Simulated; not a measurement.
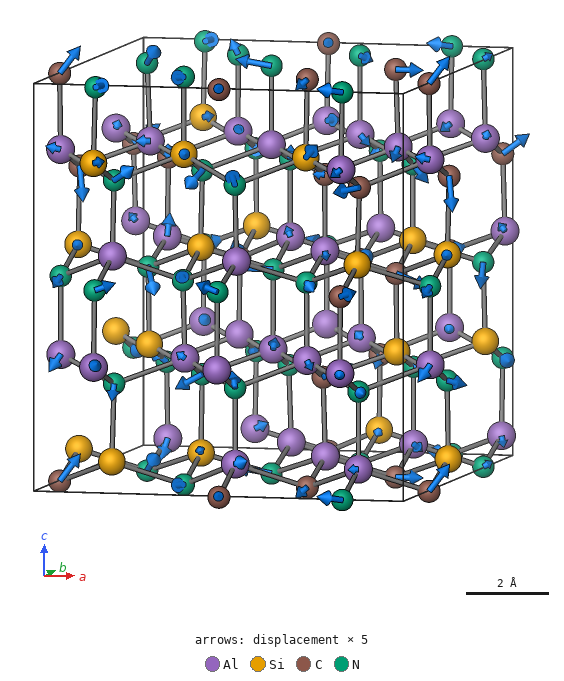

This is a relaxation of a crystal of Al$_{33}$Si$_{15}$C$_{15}$N$_{33}$ (a generated structure, set up in P1). The starting structure is drawn; blue arrows show the displacements (the part carried along by the change of the cell is left out), magnified 5 times.

A ball-and-stick model of the cell of the calculation (origin shifted), seen slightly off an axis.

Method: DFT, PBEsol, PAW, plane waves. Set-up: plane-wave cutoff 420 eV; k-point mesh 1 × 1 × 1; mesh shifted by (0.25, 0.25, 0.25); no spin polarisation; cell relaxed at fixed alpha, beta, gamma; force threshold 0.03 eV/Å; at most 80 steps.

### What did the optimiser do to the structure, and how much energy did it gain?

An N atom moves most relative to the cell: 0.24 Å along [−3 −1 0]. By element the largest moves are N 0.24 Å, C 0.19 Å, Si 0.13 Å, Al 0.12 Å. Cell: a 9.306 → 9.345 Å (+0.4 %), b 10.746 → 10.792 Å (+0.4 %), c 10.007 → 10.009 Å (0.0 %). Volume +0.9 %. Near-neighbour distances that change, for instance: Al–N 1.868 → 2.150 Å, Al–N 1.878 → 2.095 Å, N–Si 1.936 → 1.728 Å, Al–N 1.877 → 2.063 Å. Bond angles that change, for instance: Al–C–Al 109.3° → 98.8°, N–Al–N 108.3° → 118.3°, Si–N–Si 108.1° → 117.8°. The space group stays P1 (No. 1). After 6 geometry steps the energy has fallen by 112 meV per atom. Largest force component: 4.4 eV/Å at the start, 0.007 eV/Å at the end. The pressure goes from 2.27 to 0.02 GPa. Cost: 89 s on 7 threads of Arm Neoverse-V2, peak memory 2 GiB.
